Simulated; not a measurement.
## How much does Zn in Cu(111), 2x2 scatter?

Wanted: the reflection from a plane of defects, Zn in Cu(111), 2x2, and the resistivity it implies.

Calculated with an electronic-structure code; plane-wave DFT, PBE, PAW files; ballistic transport by layer matching (Landauer), zero bias; PAW set soft_1, in the first sound run; inputs show where later runs differ.

## Step 1: The structure

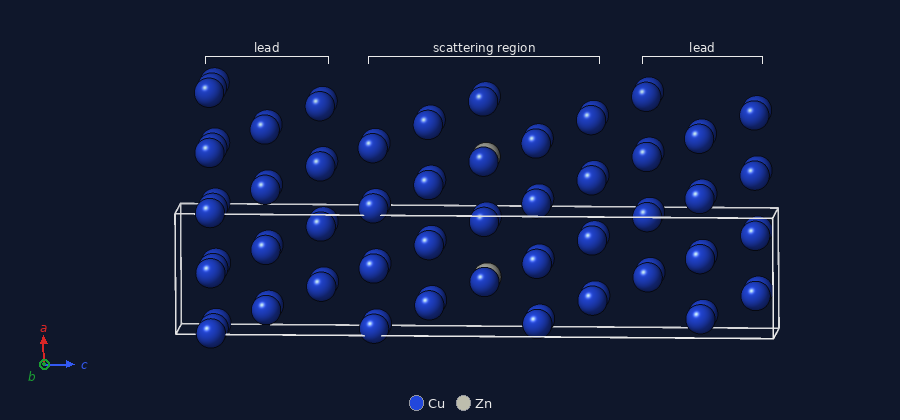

Start, viewed from the side, with the c axis across the page; copper blue, zinc light grey. 2×1×1 cells are drawn. Some periodic images of atoms are drawn too.

The cell holds 44 atoms: 43 Cu and 1 Zn. Cell: a = 5.112 Å, b = 5.112 Å, c = 23.005 Å, α = 86.8°, β = 93.2°, γ = 120.0°. It derives from Cu. Regions: lead, 24 atoms (24 Cu); scattering region, 20 atoms (19 Cu and 1 Zn). The structure is stacked along c, and the current runs across the ab planes.

## Step 2: Transmission at ideal sites

The defect sits in one plane of the supercell, all atoms on ideal sites; the layers about the cell's end are the lead. The mesh across the current, 12×12, is finer than the density's, because channels open and close sharply across the zone. Energies from -0.1 to 0.1 eV in steps of 0.05 eV are too few for the program's thermal sum, so it prints no conductance; for a metal the transmission near the Fermi level serves, at a fraction of the cost.

input.yaml

```yaml
crystal:
  lattice:
    - [5.1123254594, 0.0, 0.0]
    - [-2.5561627297, 4.4274037203, 0.0]
    - [-1.2780813649, 0.73790062, 22.9580794202]
  atoms:
    - { symbol: Cu, position: [0.0075757576, 0.9924242424, 0.0454545455] }
    - { symbol: Cu, position: [0.0075757576, 0.4924242424, 0.0454545455] }
    - { symbol: Cu, position: [0.5075757576, 0.9924242424, 0.0454545455] }
    - { symbol: Cu, position: [0.5075757576, 0.4924242424, 0.0454545455] }
    - { symbol: Cu, position: [0.1893939394, 0.3106060606, 0.1363636364] }
    - { symbol: Cu, position: [0.1893939394, 0.8106060606, 0.1363636364] }
    - { symbol: Cu, position: [0.6893939394, 0.3106060606, 0.1363636364] }
    - { symbol: Cu, position: [0.6893939394, 0.8106060606, 0.1363636364] }
    - { symbol: Cu, position: [0.3712121212, 0.1287878788, 0.2272727273] }
    - { symbol: Cu, position: [0.3712121212, 0.6287878788, 0.2272727273] }
    - { symbol: Cu, position: [0.8712121212, 0.1287878788, 0.2272727273] }
    - { symbol: Cu, position: [0.8712121212, 0.6287878788, 0.2272727273] }
    - { symbol: Cu, position: [0.053030303, 0.946969697, 0.3181818182] }
    - { symbol: Cu, position: [0.053030303, 0.446969697, 0.3181818182] }
    - { symbol: Cu, position: [0.553030303, 0.946969697, 0.3181818182] }
    - { symbol: Cu, position: [0.553030303, 0.446969697, 0.3181818182] }
    - { symbol: Cu, position: [0.2348484848, 0.2651515152, 0.4090909091] }
    - { symbol: Cu, position: [0.2348484848, 0.7651515152, 0.4090909091] }
    - { symbol: Cu, position: [0.7348484848, 0.2651515152, 0.4090909091] }
    - { symbol: Cu, position: [0.7348484848, 0.7651515152, 0.4090909091] }
    - { symbol: Zn, position: [0.4166666667, 0.0833333333, 0.5] }
    - { symbol: Cu, position: [0.4166666667, 0.5833333333, 0.5] }
    - { symbol: Cu, position: [0.9166666667, 0.0833333333, 0.5] }
    - { symbol: Cu, position: [0.9166666667, 0.5833333333, 0.5] }
    - { symbol: Cu, position: [0.0984848485, 0.9015151515, 0.5909090909] }
    - { symbol: Cu, position: [0.0984848485, 0.4015151515, 0.5909090909] }
    - { symbol: Cu, position: [0.5984848485, 0.9015151515, 0.5909090909] }
    - { symbol: Cu, position: [0.5984848485, 0.4015151515, 0.5909090909] }
    - { symbol: Cu, position: [0.2803030303, 0.2196969697, 0.6818181818] }
    - { symbol: Cu, position: [0.2803030303, 0.7196969697, 0.6818181818] }
    - { symbol: Cu, position: [0.7803030303, 0.2196969697, 0.6818181818] }
    - { symbol: Cu, position: [0.7803030303, 0.7196969697, 0.6818181818] }
    - { symbol: Cu, position: [0.4621212121, 0.0378787879, 0.7727272727] }
    - { symbol: Cu, position: [0.4621212121, 0.5378787879, 0.7727272727] }
    - { symbol: Cu, position: [0.9621212121, 0.0378787879, 0.7727272727] }
    - { symbol: Cu, position: [0.9621212121, 0.5378787879, 0.7727272727] }
    - { symbol: Cu, position: [0.1439393939, 0.8560606061, 0.8636363636] }
    - { symbol: Cu, position: [0.1439393939, 0.3560606061, 0.8636363636] }
    - { symbol: Cu, position: [0.6439393939, 0.8560606061, 0.8636363636] }
    - { symbol: Cu, position: [0.6439393939, 0.3560606061, 0.8636363636] }
    - { symbol: Cu, position: [0.3257575758, 0.1742424242, 0.9545454545] }
    - { symbol: Cu, position: [0.3257575758, 0.6742424242, 0.9545454545] }
    - { symbol: Cu, position: [0.8257575758, 0.1742424242, 0.9545454545] }
    - { symbol: Cu, position: [0.8257575758, 0.6742424242, 0.9545454545] }
kpoints:
  mp_grid: { grid: [5, 5, 1] }
hamiltonian:
  xc: pbe
  pseudopotentials: { kind: paw, paw: { folder: soft_1 } }
scf:
  occupations: { method: fermi_dirac, width: 0.1 }
output:
  transmission: { leads: [[0, 4]], kmesh: [12, 12], e_range: [-0.1, 0.1], de: 0.05 }
  write_potential: true
  write_density: true
  volumetric_format: npy
  elf: true
```

Launch:

```console
> dft run input.yaml --threads 4 --pin off --max-ram 15360MiB --backend cpu --events-out ev --progress --plain --runs-dir out
```

Numbers of over 12 decimals in the logs are rounded to 6 here.

The log of the run:

```text
Engine: dft, x86_64-unknown-linux-gnu
Pseudopotentials: kind: paw
Pseudopotential: Cu, paw, valence charge 19, recommended cutoff 420 eV (normal), soft_1/Cu.paw
Pseudopotential: Zn, paw, valence charge 12, recommended cutoff 420 eV (normal), soft_1/Zn.paw
Functional definition: PBE
  parameter kappa = 0.804
  parameter beta = 0.066725
  exchange = pbe_x(kappa = kappa, mu = beta*pi^2/3)
  correlation = pbe_c(beta = beta)
Crystal: 44 atoms, lattice volume = 519.641 Å³
Basis set: ecut = 420 eV, 10219 PW (Γ)
Bands: 498, of which v1, the nominal top of the filled ones, is band 415 counted from 1 (414 counted from 0)
Symmetry: 4 space group operations
Space group: C2/m (ITA 12), of the structure as read, at distance tolerance 8.0e-5 Å
k-points: 9 of 25
Non-local potential: Cu, projectors of the file, l = 0: 3, l = 1: 2, l = 2: 3, l = 3: 1
Non-local potential: Zn, projectors of the file, l = 0: 2, l = 1: 2, l = 2: 3, l = 3: 1
PAW form: soft (Blöchl's): semilocal exchange-correlation on the pseudo side does not see the compensation charge
PAW one-centre angular grid: Cu, 590 points (default); XC on 64 Gauss nodes
PAW one-centre angular grid: Zn, 590 points (default); XC on 64 Gauss nodes
Initial density: superposition of atomic densities (chi_scale 0.1, normalization cell, long waves kept (reshape's long-wave potential 0.82 eV rms))
Initial wavefunctions: pseudopotential atomic-orbital guess
Functional: x = pbe(κ = 0.804, μ = 0.219515), c = pbe(β = 0.066725)
SCF iter   1: F=—  HF=-288249.736571 eV  |F-HF|=—  |Δ(HF+E_count)|=         —  Δρ=2.96e-1  dr2=9.20e2  ethr=3.10e-3  ⟨swp⟩=5.1  Hψ=15999  notcnv=0  defer=68
preconditioner: auto → Kerker (q_TF=auto, 2.949 Å⁻¹)  [metal: Δε(μ)=0.071 eV  Ē_g=9.282 eV  σ=0.100 eV  W_gap=0.17  n_scr=240 (ndim 8)  ℏωp=35.9 eV  f_vac=0.000  D(μ)=29.67/eV (n_scr^D=308)]
SCF iter   2: F=—  HF=-288213.573758 eV  |F-HF|=—  |Δ(HF+E_count)|=    3.62e1  Δρ=9.98e-2  dr2=3.46e2  ethr=3.10e-3  ⟨swp⟩=2.0  Hψ=8442  notcnv=0  defer=521
SCF iter   3: F=—  HF=-288205.893964 eV  |F-HF|=—  |Δ(HF+E_count)|=    7.68e0  Δρ=5.82e-2  dr2=1.23e2  ethr=3.10e-3  ⟨swp⟩=2.4  Hψ=7014  notcnv=0  defer=536
SCF iter   4: F=—  HF=-288202.885878 eV  |F-HF|=—  |Δ(HF+E_count)|=    3.01e0  Δρ=2.49e-2  dr2=7.30e1  ethr=3.10e-3  ⟨swp⟩=2.3  Hψ=6180  notcnv=0  defer=536
SCF iter   5: F=—  HF=-288203.173169 eV  |F-HF|=—  |Δ(HF+E_count)|=   2.87e-1  Δρ=1.99e-2  dr2=4.98e1  ethr=3.10e-3  ⟨swp⟩=1.4  Hψ=5162  notcnv=0  defer=538
SCF iter   6: F=—  HF=-288202.401626 eV  |F-HF|=—  |Δ(HF+E_count)|=   7.72e-1  Δρ=1.59e-2  dr2=1.46e1  ethr=3.10e-3  ⟨swp⟩=2.1  Hψ=4027  notcnv=0  defer=538
SCF iter   7: F=—  HF=-288202.244027 eV  |F-HF|=—  |Δ(HF+E_count)|=   1.58e-1  Δρ=6.86e-3  dr2=1.06e0  ethr=1.76e-3  ⟨swp⟩=1.6  Hψ=5167  notcnv=0  defer=552
SCF iter   8: F=—  HF=-288202.226132 eV  |F-HF|=—  |Δ(HF+E_count)|=   1.79e-2  Δρ=2.47e-3  dr2=1.15e-1  ethr=1.28e-4  ⟨swp⟩=1.0  Hψ=3929  notcnv=0  defer=553
SCF iter   9: F=—  HF=-288202.222452 eV  |F-HF|=—  |Δ(HF+E_count)|=   3.68e-3  Δρ=5.41e-4  dr2=4.98e-3  ethr=1.38e-5  ⟨swp⟩=1.0  Hψ=3929  notcnv=0  defer=553
SCF iter  10: F=—  HF=-288202.222673 eV  |F-HF|=—  |Δ(HF+E_count)|=   2.22e-4  Δρ=4.09e-4  dr2=3.03e-3  ethr=6.01e-7  ⟨swp⟩=2.0  Hψ=5694  notcnv=0  defer=553
SCF iter  11: F=—  HF=-288202.222510 eV  |F-HF|=—  |Δ(HF+E_count)|=   1.64e-4  Δρ=2.23e-4  dr2=7.17e-4  ethr=3.66e-7  ⟨swp⟩=2.1  Hψ=6002  notcnv=0  defer=553
SCF iter  12: F=—  HF=-288202.222522 eV  |F-HF|=—  |Δ(HF+E_count)|=   1.25e-5  Δρ=6.65e-5  dr2=8.96e-5  ethr=8.65e-8  ⟨swp⟩=2.0  Hψ=4186  notcnv=0  defer=553
SCF iter  13: F=—  HF=-288202.222391 eV  |F-HF|=—  |Δ(HF+E_count)|=   1.31e-4  Δρ=6.04e-5  dr2=7.52e-5  ethr=1.08e-8  ⟨swp⟩=2.0  Hψ=4607  notcnv=0  defer=553
SCF iter  14: F=—  HF=-288202.222388 eV  |F-HF|=—  |Δ(HF+E_count)|=   2.72e-6  Δρ=2.43e-5  dr2=1.14e-5  ethr=9.07e-9  ⟨swp⟩=2.0  Hψ=3967  notcnv=0  defer=553
SCF iter  15: F=—  HF=-288202.222388 eV  |F-HF|=—  |Δ(HF+E_count)|=   5.93e-7  Δρ=9.09e-6  dr2=2.40e-6  ethr=1.37e-9  ⟨swp⟩=1.0  Hψ=3929  notcnv=0  defer=553
SCF iter  16: F=—  HF=-288202.222388 eV  |F-HF|=—  |Δ(HF+E_count)|=   1.95e-7  Δρ=4.27e-6  dr2=4.25e-7  ethr=2.90e-10  ⟨swp⟩=2.0  Hψ=5134  notcnv=0  defer=553
SCF iter  17: F=-288202.222388 eV  HF=-288202.222388 eV  |F-HF|=1.05e-8  |Δ(HF+E_count)|=   1.82e-8  Δρ=1.59e-6  dr2=1.93e-8  ethr=1.21e-11  ⟨swp⟩=6.9  Hψ=16565  notcnv=0
SCF 1 converged in 17 iterations: F = -288202.222388 eV  dr2 = 1.93e-8
  greatest PAW one-centre occupation: 1.000 electrons in one spin orbital (limit 2), on the Cu atom at site 25 (counted from 0), in its partial waves of l = 0
transmission: 151 of 1505 steps passed
transmission: 303 of 1505 steps passed
[...]
transmission: 1505 of 1505 steps passed
SCF converged after 17 iterations
Free energy (F): -288202.222388 eV
Harris-Foulkes:  -288202.222388 eV  (|F-HF|=1.05e-8)
Internal energy: -288201.717484 eV  (E = F + TS)
E sigma→0 (E₀):  -288201.969936 eV
Entropy (-TS):   -0.504903 eV (-11.475 meV/atom)
Fermi energy:    16.279938 eV
--- Per-component energies (eV) ---
  E_band       = -15719.458158
  E_kinetic    = 11405.847726
  E_local      = -196300.951224  (includes V_loc(G=0)·N_el)
  E_nonlocal   = 39069.842541
  E_hartree    = 83134.219790
  E_xc         = -3048.669521
  E_vxc        = -3886.625735  (∫ρ·V_xc dr)
  E_paw        = -79929.442648  (= ΣΔE_a)
  E_vpaw       = -32276.049572  (= ΣTr[D̂ρ^β])
  E_aug_tail   = 0.043979  (compensation charges beyond the density's cutoff)
  E_ewald      = -142532.608128
  E_smearing   = -0.504903  (= −TS)
  E_closure    = -0.000000  (closes the sum)
  Σ components = -288202.222388   (vs F -288202.222388, Δ=0.00e0)
--- Band table (eV; the first three rows and the last of 9) ---
  k-point 0: bands = [... 411 lower, 16.4427, 16.4603, 16.7357, 16.7897, 16.8340, 16.8472, 17.0470, 17.0805, ... 79 higher]
  k-point 1: bands = [... 411 lower, 15.9647, 16.0481, 16.1223, 16.2137, 16.2296, 16.2730, 16.3946, 16.5358, ... 79 higher]
  k-point 2: bands = [... 411 lower, 16.0428, 16.0817, 16.1569, 16.2247, 16.3278, 16.5932, 16.6318, 16.6829, ... 79 higher]
  k-point 8: bands = [... 411 lower, 16.0641, 16.0773, 16.1174, 16.1257, 16.3417, 16.3470, 16.4891, 16.4968, ... 79 higher]
--- Transmission ---
  basis      : 199 plane waves across, 35 finite elements along
  points     : 43, standing for a mesh of 12 x 12
  energies   : 5 from -0.100000 to 0.100000 eV about the Fermi level, 0.050000 eV apart; the leads are filled to 0.000000 eV, and channels, transmission and decay are at 0.000000 eV
  crystal 0  : Cu4, at the sites [0, 4], period 2.0871 Å, over 20.87 Å; its Hamiltonian steps by up to 2.1 meV
    offset         : up to 0.0000 Å between an atom of the period and one for which it stands
    channels       : 3.145833e0 a spin
    conductance    : none, the energies end too early or step too widely for 300 K: set another output.transmission.e_range or a lower de, or, where they end at an eighth of basis.ecutwfc, a higher one
  junction   : crystal 0 to crystal 0, 0.70 to 21.57 Å
    transmission   : 3.059005e0 a spin
    conductance    : none, the energies end too early or step too widely for 300 K: set another output.transmission.e_range or a lower de, or, where they end at an eighth of basis.ecutwfc, a higher one
```

The job ended after 6.3 min (4 threads of Intel Xeon Platinum 8259CL at 2.50GHz (Skylake/Cascade Lake), shared host; peak memory 5.2 GiB).

This run has no spin polarisation although its electron count is odd.

This step gave:

- free energy: -288202.2224 eV
- energy at zero smearing: -288201.9699 eV
- Fermi energy: 16.28 eV
- cell area: 22.63 Å²
- transmission per spin nearest the Fermi level: 3.059
- open channels per spin nearest the Fermi level: 3.146
- step of the lead's potential: 2.1 meV

Per spin. Table of transmission, zone mean by energy, zero at the Fermi level:

| energy (eV) | transmission, zone mean |
| --- | --- |
| -0.1000 | 3.04 |
| -0.0500 | 3.05 |
| 0.0000 | 3.06 |
| 0.0500 | 3.07 |
| 0.1000 | 3.07 |

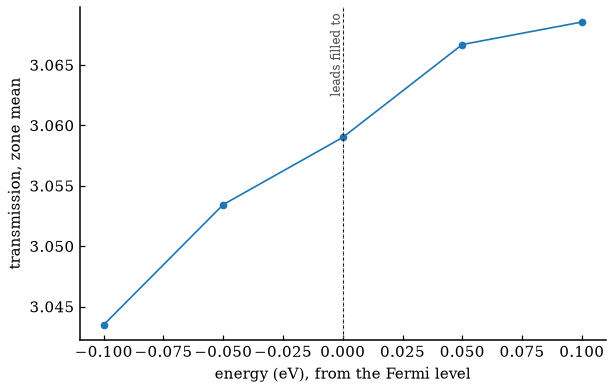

Transmission, zone mean, plotted against energy.

Per spin. The open channels, zone mean, lead stays at 3.15 for energy from -0.1 to 0.1 eV.

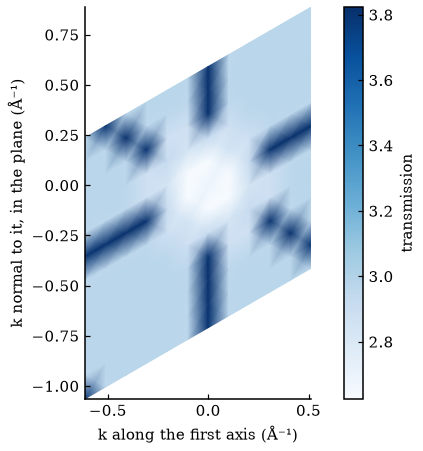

Transmission over k1 and k2. At 0.0000 eV from the Fermi level.

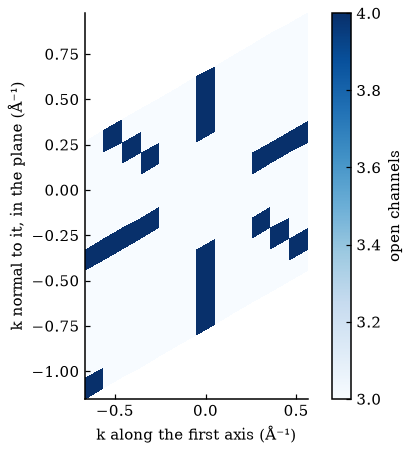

Open channels over k1 and k2. At 0.0000 eV from the Fermi level.

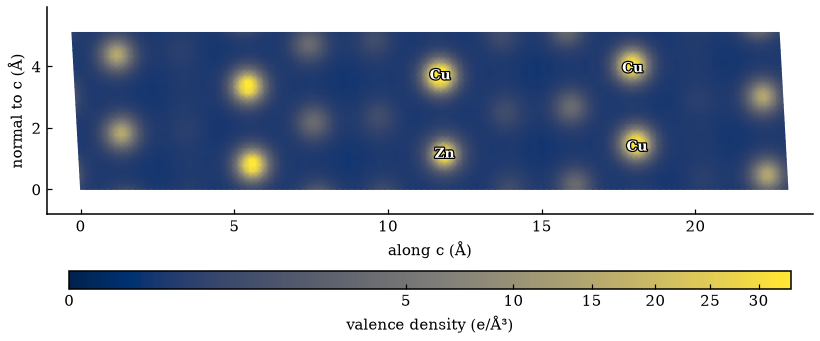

Valence density in the ca plane at fractional y = 0.083, with atoms of Zn and Cu within 0.2 Å of it. It is the smooth field of the valence electrons, not physical close to the nuclei. The map starts off the cell's origin, so that atoms lie inside it. The colour scale is stretched toward low values.

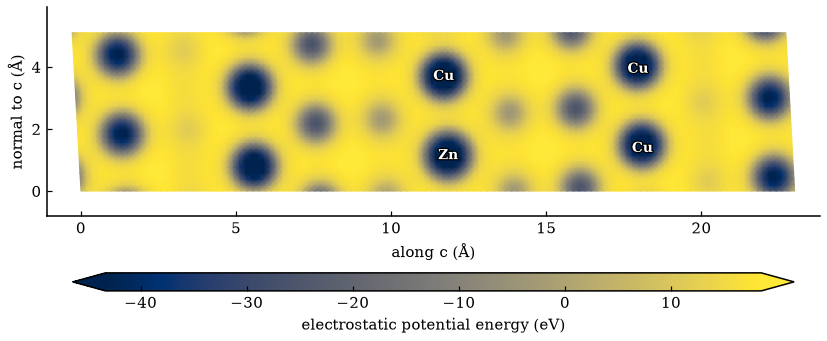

Electrostatic potential energy in the ca plane at fractional y = 0.083, with atoms of Zn and Cu within 0.2 Å of it. With pseudopotentials it is smooth inside the atoms' cores, unlike the true potential. The map starts off the cell's origin, so that atoms lie inside it.

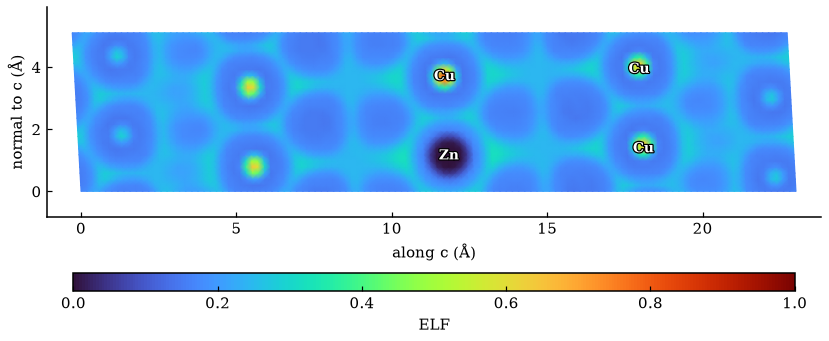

ELF in the ca plane at fractional y = 0.083, with atoms of Zn and Cu within 0.2 Å of it. It is the smooth field of the valence electrons, not physical close to the nuclei. The map starts off the cell's origin, so that atoms lie inside it.

Over the solved energies the transmission per spin lies between 3.04 and 3.07, out of 3.15 channels of the lead on average (up to 3.15).

## Step 3: Resistance at ideal sites

This step: plane-wave DFT, PBE, PAW files; ballistic transport by layer matching (Landauer), zero bias; area resistance of the defect plane and resistivity an atomic per cent; PAW set soft_1.

Numbers from this step:

```
area resistance                                                                                 : 0.02614 fΩ m²
T over the leads' mean channel count                                                            : 0.9726
resistivity per at.% scaled from this dense plane, with the factor 3/4 for isotropic scattering : 0.3757 µΩ cm
```

Averaged over the energies near the Fermi level, 97.3 % of the channels pass, which makes 0.0261 fΩ m².

By hand, with T and the leads' channels N averaged over the energies near the Fermi level: RA = A (h/2e²)(1/T − 1/N) = 22.63×10⁻²⁰ m² × 12 906 Ω × (1/3.060 − 1/3.146) = 0.0261 fΩ m². Per atomic per cent: RA × A / V_atom × 0.01 × 3/4 = 0.376 µΩ cm, with the host's V_atom = 11.81 Å³.

(Continued in part 2 of 2.)

[Logs are printed without paths, hosts, clocks, repeated set-up lines and the standing remarks that a program may print on its own settings, such as how far it seeks lower states.]

[Hosts, paths, dates, database ids (printed as entryN), source tags and the programs' standing remarks are cut or masked in the printed files.]
